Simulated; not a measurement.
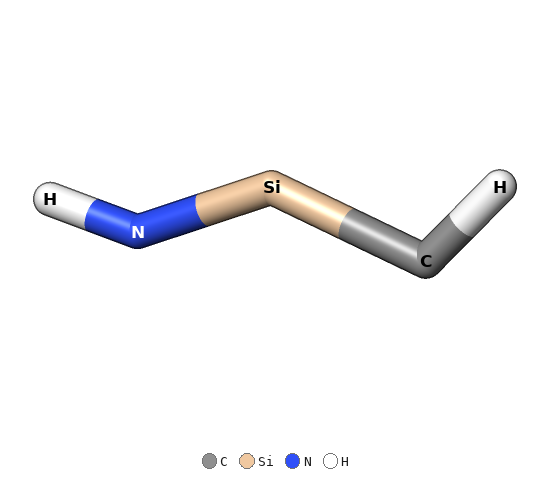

State: charge +1, singlet. The geometry was computed by an optimisation with PBE0-D4/def2-TZVP. No frequency run is at hand to confirm it as a minimum. Level of theory: RKS PBE0-D4/def2-TZVPP.

**What is the HOMO–LUMO gap?**

2.62 eV.

**Give the HOMO energy (Kohn–Sham orbital) at this level.**

−14.34 eV.

Cost: the PBE0-D4/def2-TZVPP run behind this (5 atoms in its input) needed 1.4 s of wall time on 2 threads of Intel Xeon Platinum 8488C. The host was shared, so the time is rough. The program was a development build.
